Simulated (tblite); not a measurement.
# C9H13B: geometry relaxation (part 1 of 4)

System: C9H13B.
Method: GFN2-xTB geometry optimisation, gas phase (tblite 0.8.0).

It belongs to a series of runs on one base structure; here: BH inserted into a C-C bond.

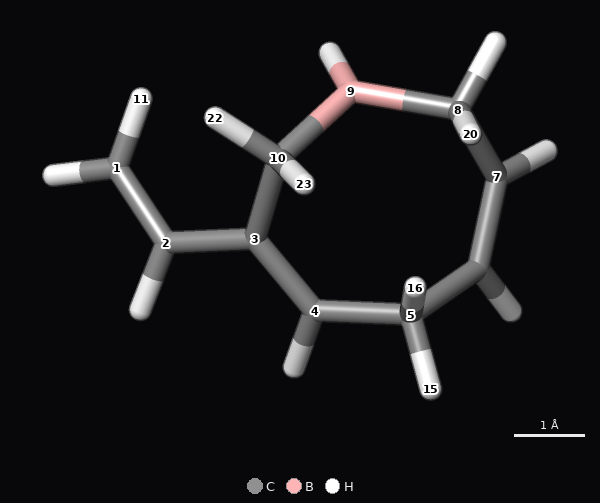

*The input geometry (stick view, seen at a tilt; atoms are numbered from 1 in the order of the input).*

Bond lengths as drawn: B–C 1.59 Å, B–H 1.17 Å, C–C 1.34 to 1.52 Å and C–H 1.07 to 1.12 Å.

**Results in brief**

- outcome: converged
- total energy: −735.8836 eV
- hardware: 1 CPU thread, shared host
- wall time: 0.56 s
- peak memory: 0.18 GiB

**The input**
```
{"job": {"kind": "relax", "xc": "GFN2-xTB", "basis": "xTB"}, "charge": 0, "multiplicity": 1}
C      3.221900    -0.279800    -0.844700
C      2.482200     0.648600    -0.220000
C      1.131700     0.387200     0.323200
C      0.298000     1.457600     0.452700
C     -1.147700     1.365300     0.882300
C     -2.026500     1.118200    -0.329100
C     -2.313500    -0.096600    -0.822700
C     -1.864800    -1.394200    -0.196800
B     -0.298300    -1.626100    -0.375900
C      0.689600    -1.012200     0.708500
H      2.840400    -1.278400    -1.027400
H      4.189700    -0.022400    -1.221800
H      2.896800     1.643700    -0.117900
H      0.663600     2.435700     0.186700
H     -1.434900     2.361800     1.301400
H     -1.326700     0.631400     1.695600
H     -2.414900     1.990500    -0.843400
H     -2.944100    -0.159500    -1.703300
H     -2.392200    -2.233700    -0.704300
H     -2.147900    -1.432400     0.878200
H      0.107600    -1.792900    -1.465600
H      1.565700    -1.684500     0.807000
H      0.219400    -1.000300     1.716600
```

The first line tells a small driver script what to run in tblite; the rest is the geometry in Å.

Launch command:
```bash
OMP_NUM_THREADS=1 python <driver script> task.json out
```

**What the program printed**
```
step      E/eV     max force
  0    -735.57846    1.675
  1    -735.69564    1.325
  2    -735.76839    0.950
  3    -735.83109    0.396
  4    -735.84988    0.323
  5    -735.85556    0.184
  6    -735.85917    0.138
  7    -735.86315    0.139
  8    -735.86518    0.102
  9    -735.86648    0.093
 10    -735.86765    0.107
 11    -735.86872    0.083
 12    -735.86956    0.067
 13    -735.87017    0.047
 14    -735.87079    0.057
 15    -735.87146    0.057
 16    -735.87206    0.052
 17    -735.87256    0.051
 18    -735.87309    0.071
 19    -735.87373    0.079
 20    -735.87447    0.066
 21    -735.87516    0.053
 22    -735.87573    0.045
 23    -735.87619    0.047
 24    -735.87664    0.045
 25    -735.87707    0.047
 26    -735.87742    0.033
 27    -735.87765    0.029
 28    -735.87783    0.027
 29    -735.87801    0.032
 30    -735.87821    0.037
 31    -735.87842    0.036
 32    -735.87861    0.030
 33    -735.87880    0.034
 34    -735.87904    0.037
 35    -735.87935    0.047
 36    -735.87970    0.040
 37    -735.88003    0.044
 38    -735.88036    0.047
 39    -735.88071    0.048
 40    -735.88105    0.054
 41    -735.88131    0.033
 42    -735.88148    0.028
 43    -735.88161    0.025
 44    -735.88174    0.031
 45    -735.88187    0.028
 46    -735.88196    0.017
 47    -735.88204    0.018
 48    -735.88212    0.024
 49    -735.88222    0.028
 50    -735.88231    0.029
 51    -735.88239    0.026
 52    -735.88246    0.023
 53    -735.88252    0.017
 54    -735.88257    0.016
 55    -735.88261    0.015
 56    -735.88264    0.015
 57    -735.88267    0.015
 58    -735.88271    0.016
 59    -735.88275    0.016
 60    -735.88281    0.020
 61    -735.88287    0.017
 62    -735.88294    0.019
 63    -735.88302    0.022
 64    -735.88310    0.024
 65    -735.88317    0.026
 66    -735.88322    0.016
 67    -735.88326    0.012
 68    -735.88329    0.012
 69    -735.88332    0.015
 70    -735.88335    0.013
 71    -735.88339    0.015
 72    -735.88343    0.014
 73    -735.88347    0.012
 74    -735.88350    0.011
 75    -735.88354    0.013
 76    -735.88357    0.013
 77    -735.88360    0.011
 78    -735.88361    0.010
```

**Trajectory as extended XYZ (Å, eV, eV/Å), 36 of the 79 frames kept, from step=0 to step=78**
```
23
Properties=species:S:1:pos:R:3:forces:R:3 step=0 energy=-735.57846
C     3.2219   -0.2798   -0.8447   -0.7310   0.4010   0.3700
C     2.4822    0.6486   -0.2200   -0.1020  -1.1680  -0.0940
C     1.1317    0.3872    0.3232   -0.3440   1.1630  -0.0110
C     0.2980    1.4576    0.4527    0.3300  -1.5030   0.2010
C    -1.1477    1.3653    0.8823   -0.2690   0.9680   0.2030
C    -2.0265    1.1182   -0.3291   -0.0260  -1.0310  -0.0910
C    -2.3135   -0.0966   -0.8227    0.2280   0.7120   0.6040
C    -1.8648   -1.3942   -0.1968   -0.2290  -1.0550   0.1060
B    -0.2983   -1.6261   -0.3759   -0.1170   1.6330  -0.3560
C     0.6896   -1.0122    0.7085    0.2380  -0.7970   0.4470
H     2.8404   -1.2784   -1.0274    0.2350   0.2420   0.0710
H     4.1897   -0.0224   -1.2218    0.1940  -0.1200  -0.1440
H     2.8968    1.6437   -0.1179   -0.2680   0.0000   0.0880
H     0.6636    2.4357    0.1867   -0.0490   0.0570  -0.0220
H    -1.4349    2.3618    1.3014    0.1530  -0.5750  -0.2140
H    -1.3267    0.6314    1.6956    0.2460   0.1260  -0.6880
H    -2.4149    1.9905   -0.8434    0.1210  -0.0580   0.1520
H    -2.9441   -0.1595   -1.7033    0.1760  -0.0940   0.0870
H    -2.3922   -2.2337   -0.7043    0.0510   0.5300   0.3210
H    -2.1479   -1.4324    0.8782    0.0160   0.1880  -0.5910
H     0.1076   -1.7929   -1.4656    0.0260  -0.4010   0.1180
H     1.5657   -1.6845    0.8070   -0.1390   0.5280  -0.0370
H     0.2194   -1.0003    1.7166    0.2630   0.2540  -0.5210
23
Properties=species:S:1:pos:R:3:forces:R:3 step=2 energy=-735.76839
C     3.2112   -0.2773   -0.8420    0.0910   0.0860  -0.0470
C     2.4733    0.6301   -0.2156   -0.0080   0.0490   0.1010
C     1.1303    0.3987    0.3232   -0.1570  -0.4960   0.1870
C     0.2966    1.4356    0.4592   -0.1060   0.2620   0.0620
C    -1.1529    1.3853    0.8846    0.1130  -0.2420  -0.2010
C    -2.0234    1.1066   -0.3250    0.0320  -0.0850   0.0810
C    -2.3109   -0.0953   -0.8110    0.0630  -0.1950   0.2520
C    -1.8688   -1.4175   -0.1943    0.1610   0.2550  -0.0490
B    -0.3017   -1.5754   -0.3867   -0.0190   0.9180  -0.2450
C     0.6947   -1.0283    0.7173   -0.0350   0.2910  -0.2520
H     2.8475   -1.2715   -1.0252    0.0810  -0.0970   0.0070
H     4.1913   -0.0269   -1.2244   -0.1450  -0.1140   0.0170
H     2.8865    1.6389   -0.1154   -0.3390  -0.2690   0.0650
H     0.6602    2.4314    0.1875   -0.1460  -0.3270   0.0740
H    -1.4313    2.3494    1.2963   -0.0390   0.2280   0.0640
H    -1.3192    0.6357    1.6741    0.1230   0.0170  -0.3730
H    -2.4101    1.9857   -0.8375    0.1140  -0.1580   0.1340
H    -2.9368   -0.1620   -1.6983    0.2050  -0.0610   0.1490
H    -2.3935   -2.2209   -0.6967   -0.2520  -0.1180  -0.0510
H    -2.1482   -1.4272    0.8620   -0.0850   0.0440  -0.0490
H     0.1085   -1.8054   -1.4620    0.0230  -0.2330   0.0700
H     1.5650   -1.6701    0.8063    0.2780   0.0900   0.0040
H     0.2268   -0.9926    1.7031    0.0500   0.1540   0.0010
23
Properties=species:S:1:pos:R:3:forces:R:3 step=4 energy=-735.84988
C     3.2094   -0.2756   -0.8437   -0.1510   0.0570   0.1260
C     2.4636    0.6212   -0.2061    0.0530  -0.1970  -0.0760
C     1.1217    0.3868    0.3319    0.0630   0.0270   0.0220
C     0.2935    1.4301    0.4657    0.0290   0.0630  -0.0290
C    -1.1504    1.3880    0.8754    0.0710  -0.0250  -0.0020
C    -2.0194    1.1000   -0.3175   -0.0620  -0.2320  -0.1150
C    -2.3088   -0.1068   -0.7954    0.0190   0.3150   0.0680
C    -1.8644   -1.4182   -0.1963   -0.0580   0.1370  -0.0330
B    -0.3038   -1.5002   -0.4080    0.0660  -0.0020  -0.1560
C     0.6971   -1.0233    0.7110    0.0180   0.1530  -0.0320
H     2.8564   -1.2724   -1.0233    0.0180  -0.1740  -0.0080
H     4.1857   -0.0348   -1.2255    0.0010   0.0250  -0.0220
H     2.8620    1.6241   -0.1096   -0.1790   0.0560   0.1010
H     0.6518    2.4140    0.1911    0.0360   0.0000  -0.0120
H    -1.4310    2.3530    1.2959   -0.0080   0.1030   0.0060
H    -1.3087    0.6356    1.6444    0.0190  -0.2360   0.0390
H    -2.4014    1.9740   -0.8270   -0.0110  -0.0060  -0.0250
H    -2.9205   -0.1671   -1.6863    0.0550  -0.0630   0.0020
H    -2.4064   -2.2190   -0.6945   -0.0170  -0.0610  -0.0210
H    -2.1530   -1.4222    0.8523   -0.0160  -0.0290   0.1720
H     0.1101   -1.8244   -1.4560    0.0180  -0.0140  -0.0100
H     1.5784   -1.6560    0.8050    0.0720   0.0620  -0.0800
H     0.2333   -0.9799    1.6958   -0.0360   0.0420   0.0850
23
Properties=species:S:1:pos:R:3:forces:R:3 step=7 energy=-735.86315
C     3.2051   -0.2816   -0.8407    0.0260  -0.0800  -0.0150
C     2.4618    0.6142   -0.2056   -0.0310   0.0280   0.0220
C     1.1235    0.3904    0.3351    0.0220  -0.0630  -0.0060
C     0.2962    1.4323    0.4645   -0.0700   0.1180   0.0190
C    -1.1474    1.3857    0.8773   -0.0070  -0.0100   0.0340
C    -2.0185    1.0998   -0.3179    0.0260   0.0680   0.0310
C    -2.3111   -0.1005   -0.7934   -0.0110  -0.0510   0.0090
C    -1.8683   -1.4107   -0.1958    0.0310  -0.0630   0.0580
B    -0.3015   -1.4888   -0.4187   -0.0430  -0.0240   0.0790
C     0.6980   -1.0143    0.7097   -0.0430  -0.0320   0.0040
H     2.8605   -1.2852   -1.0225    0.0340  -0.0270   0.0310
H     4.1810   -0.0343   -1.2263   -0.0540  -0.0060   0.0040
H     2.8415    1.6244   -0.1001   -0.0600  -0.0030   0.0230
H     0.6551    2.4146    0.1897    0.0280   0.0460  -0.0170
H    -1.4305    2.3573    1.2949    0.0280  -0.0990   0.0070
H    -1.3042    0.6177    1.6400    0.0400  -0.0160  -0.0620
H    -2.4009    1.9719   -0.8280   -0.0030   0.0530  -0.0280
H    -2.9144   -0.1728   -1.6862   -0.0130  -0.0040  -0.0600
H    -2.4077   -2.2198   -0.6941    0.0400   0.0710   0.0450
H    -2.1529   -1.4239    0.8609    0.0480  -0.0040  -0.0420
H     0.1132   -1.8289   -1.4593    0.0160   0.0100  -0.0400
H     1.5842   -1.6459    0.7970   -0.0230   0.0810  -0.0490
H     0.2324   -0.9744    1.6986    0.0210   0.0070  -0.0480
23
Properties=species:S:1:pos:R:3:forces:R:3 step=9 energy=-735.86648
C     3.2037   -0.2870   -0.8389    0.0000  -0.0010   0.0110
C     2.4605    0.6114   -0.2053   -0.0560   0.0100   0.0260
C     1.1229    0.3921    0.3361   -0.0550  -0.0170  -0.0180
C     0.2962    1.4367    0.4645    0.0040   0.0290   0.0110
C    -1.1465    1.3838    0.8797    0.0110  -0.0070  -0.0600
C    -2.0174    1.1027   -0.3174   -0.0290  -0.0500  -0.0370
C    -2.3126   -0.0994   -0.7924    0.0190   0.0120   0.0220
C    -1.8682   -1.4099   -0.1925    0.0510   0.0000   0.0000
B    -0.3025   -1.4884   -0.4189   -0.0030  -0.0320   0.0130
C     0.6960   -1.0121    0.7092   -0.0340  -0.0030  -0.0360
H     2.8639   -1.2929   -1.0204    0.0240   0.0060   0.0430
H     4.1764   -0.0342   -1.2266   -0.0180  -0.0160  -0.0060
H     2.8301    1.6250   -0.0949    0.0090  -0.0290  -0.0240
H     0.6584    2.4185    0.1879   -0.0090   0.0160   0.0030
H    -1.4291    2.3539    1.2956   -0.0020  -0.0620   0.0690
H    -1.3002    0.6087    1.6357    0.0360   0.0200  -0.0530
H    -2.4010    1.9743   -0.8301    0.0240   0.0290   0.0060
H    -2.9127   -0.1753   -1.6895    0.0180   0.0150   0.0060
H    -2.4059   -2.2168   -0.6917   -0.0020   0.0170   0.0240
H    -2.1500   -1.4250    0.8633    0.0300   0.0060  -0.0070
H     0.1152   -1.8293   -1.4625   -0.0250   0.0350   0.0440
H     1.5852   -1.6376    0.7906   -0.0040   0.0300  -0.0200
H     0.2328   -0.9721    1.6978    0.0100  -0.0100  -0.0160
23
Properties=species:S:1:pos:R:3:forces:R:3 step=11 energy=-735.86872
C     3.2016   -0.2897   -0.8359   -0.0060   0.0140   0.0130
C     2.4564    0.6088   -0.2041   -0.0330   0.0090   0.0080
C     1.1185    0.3925    0.3354   -0.0440   0.0500  -0.0300
C     0.2963    1.4415    0.4652    0.0380  -0.0500  -0.0320
C    -1.1455    1.3822    0.8771    0.0000   0.0100  -0.0430
C    -2.0180    1.1037   -0.3188   -0.0170  -0.0570  -0.0460
C    -2.3127   -0.1000   -0.7912    0.0320   0.0590  -0.0040
C    -1.8649   -1.4096   -0.1902   -0.0250   0.0420  -0.0280
B    -0.3035   -1.4900   -0.4180    0.0250  -0.0180  -0.0310
C     0.6924   -1.0112    0.7066    0.0150   0.0240  -0.0080
H     2.8679   -1.2978   -1.0157    0.0030   0.0090   0.0450
H     4.1721   -0.0352   -1.2273   -0.0010  -0.0050   0.0020
H     2.8229    1.6233   -0.0932    0.0290  -0.0270  -0.0410
H     0.6600    2.4225    0.1869   -0.0180   0.0030   0.0170
H    -1.4283    2.3467    1.3011   -0.0350   0.0000   0.0750
H    -1.2946    0.6039    1.6286    0.0230  -0.0180  -0.0220
H    -2.3991    1.9777   -0.8310    0.0240  -0.0070   0.0110
H    -2.9100   -0.1759   -1.6910    0.0220   0.0030   0.0320
H    -2.4048   -2.2133   -0.6881   -0.0280  -0.0400  -0.0040
H    -2.1457   -1.4252    0.8642    0.0170   0.0140   0.0430
H     0.1147   -1.8271   -1.4618   -0.0210   0.0210   0.0250
H     1.5855   -1.6295    0.7848    0.0160  -0.0140  -0.0050
H     0.2338   -0.9712    1.6958   -0.0160  -0.0210   0.0230
23
Properties=species:S:1:pos:R:3:forces:R:3 step=13 energy=-735.87017
C     3.1999   -0.2900   -0.8333    0.0110  -0.0170  -0.0040
C     2.4528    0.6079   -0.2035    0.0110   0.0180  -0.0180
C     1.1146    0.3935    0.3328    0.0180   0.0080  -0.0130
C     0.2964    1.4436    0.4639   -0.0270  -0.0020  -0.0380
C    -1.1451    1.3819    0.8735   -0.0120   0.0120   0.0370
C    -2.0184    1.1037   -0.3211    0.0290   0.0240   0.0090
C    -2.3113   -0.0996   -0.7917    0.0160   0.0110  -0.0150
C    -1.8641   -1.4081   -0.1900   -0.0390  -0.0080   0.0040
B    -0.3033   -1.4922   -0.4179   -0.0100   0.0240  -0.0010
C     0.6909   -1.0101    0.7049    0.0220   0.0010   0.0220
H     2.8703   -1.2997   -1.0100   -0.0110  -0.0020   0.0380
H     4.1696   -0.0362   -1.2274   -0.0020   0.0060   0.0160
H     2.8214    1.6210   -0.0952    0.0220   0.0070  -0.0350
H     0.6598    2.4250    0.1875   -0.0090   0.0040   0.0140
H    -1.4299    2.3415    1.3088   -0.0330   0.0030   0.0310
H    -1.2899    0.6009    1.6228    0.0130  -0.0400  -0.0180
H    -2.3967    1.9795   -0.8311    0.0040  -0.0040  -0.0130
H    -2.9076   -0.1758   -1.6905   -0.0050  -0.0080  -0.0080
H    -2.4055   -2.2130   -0.6859   -0.0210  -0.0210   0.0040
H    -2.1418   -1.4243    0.8662    0.0110   0.0230   0.0140
H     0.1133   -1.8245   -1.4604    0.0060  -0.0090  -0.0370
H     1.5861   -1.6257    0.7813    0.0120  -0.0150   0.0020
H     0.2337   -0.9723    1.6955   -0.0090  -0.0160   0.0090
23
Properties=species:S:1:pos:R:3:forces:R:3 step=16 energy=-735.87206
C     3.1986   -0.2924   -0.8293    0.0160  -0.0190  -0.0040
C     2.4499    0.6082   -0.2062    0.0120   0.0220  -0.0200
C     1.1112    0.3962    0.3286    0.0270  -0.0160   0.0270
C     0.2934    1.4466    0.4576   -0.0150   0.0270   0.0310
C    -1.1459    1.3823    0.8739   -0.0030  -0.0220   0.0300
C    -2.0156    1.1064   -0.3231   -0.0060   0.0080   0.0180
C    -2.3077   -0.0973   -0.7936   -0.0170  -0.0220   0.0120
C    -1.8669   -1.4070   -0.1888    0.0330  -0.0200   0.0140
B    -0.3045   -1.4917   -0.4189   -0.0110   0.0230  -0.0090
C     0.6911   -1.0083    0.7046   -0.0130  -0.0160  -0.0180
H     2.8721   -1.3041   -0.9964   -0.0120  -0.0180   0.0170
H     4.1664   -0.0366   -1.2253    0.0200  -0.0060   0.0120
H     2.8218    1.6199   -0.1032    0.0050   0.0390  -0.0340
H     0.6582    2.4295    0.1896   -0.0090   0.0050  -0.0120
H    -1.4367    2.3345    1.3237   -0.0050  -0.0200  -0.0120
H    -1.2815    0.5897    1.6122   -0.0080  -0.0310   0.0050
H    -2.3925    1.9819   -0.8335    0.0030   0.0090  -0.0230
H    -2.9046   -0.1767   -1.6914    0.0010   0.0080  -0.0240
H    -2.4097   -2.2148   -0.6814   -0.0090   0.0310   0.0320
H    -2.1352   -1.4194    0.8708   -0.0180   0.0200  -0.0280
H     0.1119   -1.8221   -1.4634   -0.0040  -0.0030  -0.0100
H     1.5887   -1.6221    0.7766   -0.0140  -0.0010   0.0160
H     0.2328   -0.9755    1.6960    0.0240   0.0020  -0.0200
```

Hardware used: one thread of Arm Neoverse V2. The machine was shared with other jobs.
